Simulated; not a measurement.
**Geometry relaxation of C2H7AlS (part 2 of 2)**

Continued. System: C2H7AlS. Method: UKS BHLYP-D4/STO-3G. It belongs to a series of runs on one base structure; here: start relaxed.

Geometry of the input (Å):
```
C  -0.5595  1.6663  -0.0032
S  1.0664  1.0724  -0.3354
C  0.5126  -0.6071  -0.8157
Al 0.4027  -1.7368  0.8202
H  -0.5338  2.7586  0.3035
H  -1.1027  1.1322  0.7787
H  -1.1868  1.6757  -0.9403
H  1.3773  -1.0484  -1.4348
H  -0.3928  -0.5725  -1.3460
H  1.2388  -3.0459  1.0366
H  -0.7567  -1.3516  1.9570
```

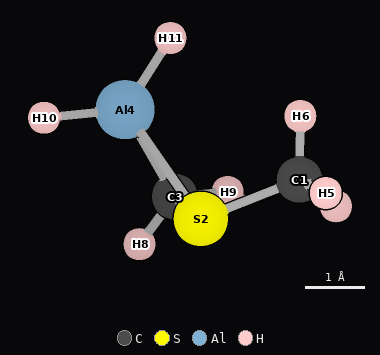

*The geometry at step 16 of the log (ball-and-stick view, seen at a tilt; atoms are numbered from 1 in the order of the input).*

### Trajectory as extended XYZ, continued
```
11
Properties=species:S:1:pos:R:3:forces:R:3 step=7 energy=-19394.66309
C    -0.5719    1.6737    0.0431    0.0263   0.0027  -0.0008
S     1.0593    1.0242   -0.3833   -0.0393  -0.0242   0.0054
C     0.5504   -0.6851   -0.8064    0.0107  -0.0058  -0.0138
Al    0.3036   -1.6985    0.7906    0.0154  -0.0261   0.0374
H    -0.4661    2.7240    0.3189   -0.0080  -0.0055  -0.0007
H    -1.0251    1.1480    0.8875   -0.0022  -0.0024  -0.0017
H    -1.2657    1.6141   -0.7999    0.0106   0.0040   0.0127
H     1.3561   -1.0878   -1.4219   -0.0040  -0.0058  -0.0014
H    -0.3290   -0.6355   -1.4528    0.0050   0.0053   0.0141
H     1.2543   -2.7943    1.1247   -0.0332   0.0614  -0.0148
H    -0.8003   -1.3399    1.7201    0.0187  -0.0036  -0.0365
11
Properties=species:S:1:pos:R:3:forces:R:3 step=8 energy=-19394.66435
C    -0.5538    1.6641    0.0621   -0.0038   0.0086   0.0109
S     1.0655    1.0035   -0.3928   -0.0488  -0.0415   0.0167
C     0.5348   -0.6963   -0.8302   -0.0115  -0.0367  -0.0211
Al    0.2871   -1.6893    0.7786    0.1176  -0.0685   0.1487
H    -0.4365    2.7167    0.3247   -0.0119  -0.0081  -0.0047
H    -0.9936    1.1509    0.9220    0.0135   0.0058  -0.0250
H    -1.2663    1.5993   -0.7652    0.0285   0.0087   0.0203
H     1.3374   -1.1049   -1.4453    0.0026  -0.0046  -0.0112
H    -0.3445   -0.6326   -1.4759    0.0233   0.0078   0.0257
H     1.3238   -2.6856    1.1991   -0.2137   0.1896  -0.0809
H    -0.8886   -1.3828    1.6435    0.1044  -0.0609  -0.0794
11
Properties=species:S:1:pos:R:3:forces:R:3 step=9 energy=-19394.66571
C    -0.5536    1.6638    0.0627    0.0466  -0.0112  -0.0138
S     1.0639    1.0034   -0.4030   -0.0369   0.0062   0.0271
C     0.5349   -0.6988   -0.8325    0.0102   0.0026   0.0021
Al    0.2964   -1.6735    0.7877   -0.0117  -0.1524   0.0204
H    -0.4321    2.7125    0.3374   -0.0126  -0.0017   0.0004
H    -0.9928    1.1409    0.9165   -0.0001   0.0049  -0.0130
H    -1.2660    1.6113   -0.7649    0.0053   0.0047   0.0132
H     1.3364   -1.1085   -1.4484   -0.0013  -0.0065  -0.0005
H    -0.3464   -0.6387   -1.4749    0.0046  -0.0035   0.0218
H     1.3200   -2.6771    1.2046   -0.0947   0.1544  -0.0280
H    -0.8952   -1.3924    1.6355    0.0906   0.0024  -0.0298
11
Properties=species:S:1:pos:R:3:forces:R:3 step=10 energy=-19394.66578
C    -0.5453    1.6649    0.0618    0.0122  -0.0187   0.0117
S     1.0726    0.9904   -0.3794   -0.0518  -0.0336   0.0303
C     0.5248   -0.7032   -0.8255    0.0670   0.1618  -0.2999
Al    0.2934   -1.6804    0.7747   -0.0348  -0.1977   0.3358
H    -0.4255    2.7160    0.3265    0.0075   0.0168  -0.0048
H    -0.9958    1.1541    0.9169   -0.0002  -0.0036  -0.0057
H    -1.2499    1.6038   -0.7717    0.0087   0.0132   0.0010
H     1.3151   -1.1135   -1.4548    0.0011   0.0045  -0.0146
H    -0.3627   -0.6250   -1.4551   -0.0117   0.0073  -0.0294
H     1.3473   -2.6340    1.2141   -0.0252   0.0486  -0.0112
H    -0.9087   -1.4302    1.6132    0.0270   0.0013  -0.0132
11
Properties=species:S:1:pos:R:3:forces:R:3 step=11 energy=-19394.66899
C    -0.5478    1.6615    0.0657    0.0351  -0.0278  -0.0244
S     1.0659    0.9857   -0.3909   -0.0027   0.0113   0.0464
C     0.5250   -0.7084   -0.8389   -0.0128   0.0280  -0.0897
Al    0.2911   -1.6773    0.7788   -0.0375   0.0034   0.0910
H    -0.4179    2.7052    0.3556    0.0003  -0.0086  -0.0017
H    -1.0027    1.1323    0.9070   -0.0073   0.0063  -0.0049
H    -1.2506    1.6281   -0.7708   -0.0061   0.0057   0.0108
H     1.3211   -1.1170   -1.4625   -0.0042  -0.0006   0.0036
H    -0.3590   -0.6351   -1.4745   -0.0125   0.0012  -0.0140
H     1.3452   -2.6188    1.2303    0.0416  -0.0197   0.0043
H    -0.9048   -1.4133    1.6209    0.0063   0.0008  -0.0213
11
Properties=species:S:1:pos:R:3:forces:R:3 step=12 energy=-19394.67105
C    -0.5400    1.6562    0.0705    0.0203   0.0028  -0.0187
S     1.0696    0.9698   -0.3838   -0.0117   0.0072   0.0446
C     0.5139   -0.7149   -0.8503   -0.0289  -0.0473  -0.0126
Al    0.2885   -1.6711    0.7801    0.0196   0.0048   0.0254
H    -0.4009    2.6963    0.3700   -0.0056  -0.0165  -0.0008
H    -1.0047    1.1247    0.9052   -0.0035   0.0081  -0.0074
H    -1.2399    1.6377   -0.7691    0.0063   0.0007   0.0117
H     1.3063   -1.1249   -1.4774   -0.0052  -0.0023   0.0034
H    -0.3723   -0.6312   -1.4820    0.0059   0.0083   0.0014
H     1.3779   -2.5635    1.2606   -0.0452   0.0465  -0.0196
H    -0.9328   -1.4362    1.5968    0.0480  -0.0123  -0.0273
11
Properties=species:S:1:pos:R:3:forces:R:3 step=13 energy=-19394.67224
C    -0.5226    1.6451    0.0794   -0.0452   0.0469  -0.0203
S     1.0781    0.9204   -0.3485   -0.0540  -0.0448   0.0584
C     0.4829   -0.7368   -0.8753   -0.0454  -0.1299   0.0510
Al    0.2867   -1.6595    0.7790    0.1925  -0.0029   0.0636
H    -0.3578    2.6718    0.4145   -0.0216  -0.0667  -0.0088
H    -1.0299    1.1043    0.8844    0.0242   0.0427  -0.0452
H    -1.1998    1.6761   -0.7805    0.0645  -0.0102   0.0597
H     1.2624   -1.1466   -1.5184   -0.0108   0.0140   0.0017
H    -0.4107   -0.6176   -1.4915    0.0506   0.0093   0.0298
H     1.4586   -2.4178    1.3306   -0.3106   0.1785  -0.1374
H    -0.9824   -1.4966    1.5469    0.1558  -0.0369  -0.0525
11
Properties=species:S:1:pos:R:3:forces:R:3 step=14 energy=-19394.67814
C    -0.5259    1.6463    0.0763   -0.0346   0.0230  -0.0204
S     1.0765    0.9135   -0.3309   -0.0363  -0.0303   0.0762
C     0.4823   -0.7391   -0.8728   -0.0611  -0.1108  -0.0089
Al    0.2911   -1.6608    0.7780    0.1207   0.0408   0.0516
H    -0.3611    2.6710    0.4158   -0.0115  -0.0458  -0.0080
H    -1.0467    1.1070    0.8730    0.0169   0.0285  -0.0333
H    -1.1902    1.6817   -0.7927    0.0486  -0.0063   0.0430
H     1.2612   -1.1441   -1.5195   -0.0117   0.0146   0.0021
H    -0.4119   -0.6149   -1.4861    0.0385   0.0135   0.0116
H     1.4531   -2.4276    1.3166   -0.1528   0.0867  -0.0744
H    -0.9629   -1.4903    1.5630    0.0835  -0.0139  -0.0396
11
Properties=species:S:1:pos:R:3:forces:R:3 step=15 energy=-19394.72295
C    -0.5306    1.6322    0.0707   -0.2761  -0.1139  -0.0949
S     1.0726    0.8052   -0.1704   -0.4992  -0.2531   0.1638
C     0.4425   -0.7804   -0.8938   -0.0507  -0.0341  -0.2747
Al    0.3299   -1.6258    0.7851   -0.0450   0.3052  -0.0894
H    -0.3372    2.6293    0.4797   -0.0796  -0.1337  -0.0403
H    -1.1862    1.0899    0.7785    0.3431   0.2668  -0.3659
H    -1.0828    1.7524   -0.8814    0.3485  -0.0910   0.4874
H     1.2077   -1.1514   -1.5774   -0.0456   0.0764   0.0282
H    -0.4612   -0.5828   -1.4734    0.1168   0.0227   0.0525
H     1.5034   -2.3452    1.2992    0.3301  -0.1534   0.0885
H    -0.8926   -1.4805    1.6039   -0.1423   0.1082   0.0448
11
Properties=species:S:1:pos:R:3:forces:R:3 step=16 energy=-19394.82484
C    -0.5352    1.6128    0.0842   -0.3271  -0.3186  -0.1230
S     1.0350    0.6820   -0.0256   -0.6694  -0.2655   0.0059
C     0.4095   -0.8273   -0.9308   -0.0589   0.0456  -0.4228
Al    0.3487   -1.6036    0.7723    0.0900   0.5657   0.3430
H    -0.3248    2.5913    0.5254   -0.0223  -0.0980  -0.0192
H    -1.2834    1.0974    0.7210    0.4770   0.2898  -0.3877
H    -0.9886    1.7746   -0.9147    0.3686  -0.1393   0.5684
H     1.1828   -1.1492   -1.6307   -0.0769   0.1358   0.0362
H    -0.4918   -0.5686   -1.4908    0.1681  -0.0084   0.0817
H     1.5622   -2.2642    1.2882    0.1675  -0.1797  -0.0093
H    -0.8489   -1.4022    1.6220   -0.1165  -0.0274  -0.0732
11
Properties=species:S:1:pos:R:3:forces:R:3 step=17 energy=-19394.72266 accepted=F
C    -0.5384    1.5824    0.1017   -0.4493  -0.3141  -0.0794
S     0.9781    0.5472    0.1036   -0.1463   1.7182  -1.2024
C     0.3730   -0.8773   -0.9840    0.1738  -0.0138   0.2270
Al    0.4181   -1.4347    0.8249   -0.7131  -1.8666   0.6910
H    -0.3027    2.5411    0.5771   -0.0631  -0.1622  -0.0173
H    -1.3660    1.0928    0.6637    0.6407   0.3643  -0.4242
H    -0.8880    1.7854   -0.9365    0.4174  -0.2573   0.7926
H     1.1613   -1.1396   -1.6939   -0.1078   0.1813   0.0948
H    -0.5294   -0.5695   -1.5170    0.1915   0.0274   0.1314
H     1.6086   -2.2238    1.2655   -0.1578   0.2734  -0.0516
H    -0.8490   -1.3612    1.6155    0.2140   0.0493  -0.1618
11
Properties=species:S:1:pos:R:3:forces:R:3 step=18 energy=-19394.89628
C    -0.5338    1.5994    0.0954   -0.1670  -0.0464  -0.1423
S     1.0038    0.6533   -0.0353    0.1632  -0.1154   0.3586
C     0.3986   -0.8473   -0.9534   -0.1540  -0.1377  -0.0096
Al    0.3728   -1.5227    0.8139    0.1362   0.1053  -0.1507
H    -0.3206    2.5635    0.5643    0.0050  -0.1035  -0.0196
H    -1.2873    1.0773    0.6939    0.0511   0.0671  -0.0513
H    -0.9491    1.7824   -0.9010    0.0088   0.0303   0.1315
H     1.1818   -1.1388   -1.6525   -0.0608   0.0135  -0.0023
H    -0.5019   -0.5845   -1.5053    0.0194  -0.0387  -0.0233
H     1.5788   -2.2561    1.2907   -0.1151   0.1460  -0.0167
H    -0.8776   -1.3835    1.6099    0.1131   0.0795  -0.0742
11
Properties=species:S:1:pos:R:3:forces:R:3 step=19 energy=-19394.91508
C    -0.5309    1.5720    0.0880   -0.0182   0.1391   0.0475
S     1.0167    0.6372   -0.0274   -0.0759  -0.1027   0.1279
C     0.3807   -0.8516   -0.9579    0.0317  -0.0846   0.0188
Al    0.3829   -1.4935    0.8206    0.0232   0.0532  -0.0735
H    -0.3378    2.5008    0.6321   -0.0389  -0.0820  -0.0583
H    -1.3103    1.0162    0.6184    0.0704   0.0205  -0.0618
H    -0.8979    1.8237   -0.9112    0.0057   0.0057   0.0912
H     1.1530   -1.1459   -1.6666   -0.0416  -0.0215  -0.0231
H    -0.5205   -0.5684   -1.4982    0.0185  -0.0345  -0.0060
H     1.5832   -2.2291    1.2953   -0.0415   0.0738  -0.0136
H    -0.8536   -1.3186    1.6274    0.0667   0.0330  -0.0490
11
Properties=species:S:1:pos:R:3:forces:R:3 step=20 energy=-19394.91362 accepted=F
C    -0.5379    1.5790    0.0854    0.1555   0.0523   0.0775
S     1.0022    0.6323   -0.0237   -0.1258  -0.2450   0.0573
C     0.3798   -0.8681   -0.9579    0.0546   0.1657   0.0684
Al    0.3887   -1.5003    0.8213    0.0703   0.0310  -0.0340
H    -0.3173    2.4924    0.6395   -0.1300   0.0629  -0.0178
H    -1.3275    1.0351    0.6095    0.0275  -0.0232  -0.0390
H    -0.8915    1.8473   -0.9120   -0.0387   0.0277   0.0245
H     1.1552   -1.1252   -1.6737    0.0211  -0.1672  -0.0810
H    -0.5277   -0.5975   -1.4925   -0.0248   0.0052  -0.0143
H     1.5927   -2.2240    1.3041   -0.0389   0.0698  -0.0100
H    -0.8512   -1.3282    1.6206    0.0293   0.0208  -0.0316
11
Properties=species:S:1:pos:R:3:forces:R:3 step=21 energy=-19394.91915
C    -0.5309    1.5745    0.0912   -0.0084   0.0024   0.0109
S     1.0100    0.6280   -0.0179    0.0118  -0.0297   0.0389
C     0.3809   -0.8587   -0.9615   -0.0084  -0.0215   0.0192
Al    0.3844   -1.4908    0.8181    0.0054   0.0043  -0.0092
H    -0.3387    2.5005    0.6355    0.0023  -0.0114   0.0014
H    -1.3107    1.0181    0.6161   -0.0083   0.0079  -0.0082
H    -0.8955    1.8276   -0.9066    0.0040   0.0190   0.0127
H     1.1523   -1.1496   -1.6716   -0.0018  -0.0026  -0.0250
H    -0.5200   -0.5744   -1.5008   -0.0058  -0.0278  -0.0095
H     1.5848   -2.2205    1.2959   -0.0112   0.0420  -0.0018
H    -0.8509   -1.3118    1.6223    0.0203   0.0174  -0.0295
11
Properties=species:S:1:pos:R:3:forces:R:3 step=22 energy=-19394.92144
C    -0.5268    1.5710    0.0944   -0.0163  -0.0037  -0.0573
S     1.0114    0.6234   -0.0462    0.0084  -0.0078   0.0618
C     0.3754   -0.8746   -0.9695   -0.0034   0.0003  -0.0026
Al    0.3906   -1.4749    0.8205    0.0000   0.0053  -0.0010
H    -0.3403    2.4606    0.6990    0.0058  -0.0254  -0.0204
H    -1.3172    0.9863    0.5702   -0.0074   0.0111  -0.0009
H    -0.8725    1.8860   -0.8929   -0.0033   0.0234   0.0350
H     1.1397   -1.1672   -1.6875   -0.0128  -0.0039   0.0003
H    -0.5349   -0.6030   -1.4998    0.0052  -0.0026  -0.0102
H     1.5936   -2.1782    1.3253    0.0129  -0.0045  -0.0108
H    -0.8535   -1.2867    1.6072    0.0110   0.0079   0.0058
11
Properties=species:S:1:pos:R:3:forces:R:3 step=23 energy=-19394.92236
C    -0.5289    1.5743    0.0873   -0.0069   0.0073  -0.0012
S     1.0068    0.6192   -0.0371   -0.0193   0.0080  -0.0099
C     0.3710   -0.8774   -0.9647    0.0172  -0.0002  -0.0044
Al    0.3979   -1.4797    0.8247   -0.0330   0.0093   0.0078
H    -0.3461    2.4510    0.7119   -0.0096  -0.0267  -0.0204
H    -1.3337    0.9880    0.5381    0.0227   0.0170  -0.0161
H    -0.8537    1.9131   -0.8997    0.0136  -0.0075   0.0365
H     1.1315   -1.1671   -1.6879   -0.0056   0.0032   0.0033
H    -0.5424   -0.6060   -1.4902    0.0068  -0.0019   0.0032
H     1.6049   -2.1826    1.3206    0.0103  -0.0006  -0.0090
H    -0.8417   -1.2898    1.6175    0.0039  -0.0080   0.0102
11
Properties=species:S:1:pos:R:3:forces:R:3 step=24 energy=-19394.92260
C    -0.5286    1.5744    0.0854   -0.0061   0.0102   0.0040
S     1.0061    0.6187   -0.0369   -0.0090   0.0040  -0.0121
C     0.3697   -0.8780   -0.9636    0.0016  -0.0021   0.0008
Al    0.3967   -1.4791    0.8264   -0.0056   0.0000   0.0050
H    -0.3484    2.4459    0.7173   -0.0071  -0.0128  -0.0074
H    -1.3368    0.9865    0.5269    0.0143   0.0092  -0.0101
H    -0.8470    1.9217   -0.9002    0.0065  -0.0060   0.0157
H     1.1295   -1.1686   -1.6870   -0.0012  -0.0003   0.0047
H    -0.5437   -0.6069   -1.4890    0.0035   0.0036  -0.0001
H     1.6077   -2.1797    1.3164    0.0024  -0.0014  -0.0021
H    -0.8397   -1.2921    1.6248    0.0008  -0.0044   0.0015
```

The BHLYP-D4/STO-3G relaxation behind this (11 atoms in its input) took 74 s of wall time on one thread of Arm Neoverse V1, with a peak memory of 0.14 GiB. Command: `dft run input.yaml --threads 1 --pin off --max-ram 2048MiB --backend cpu --events-out ev --progress --plain --runs-dir out`. The host was shared, and the program was a development build.
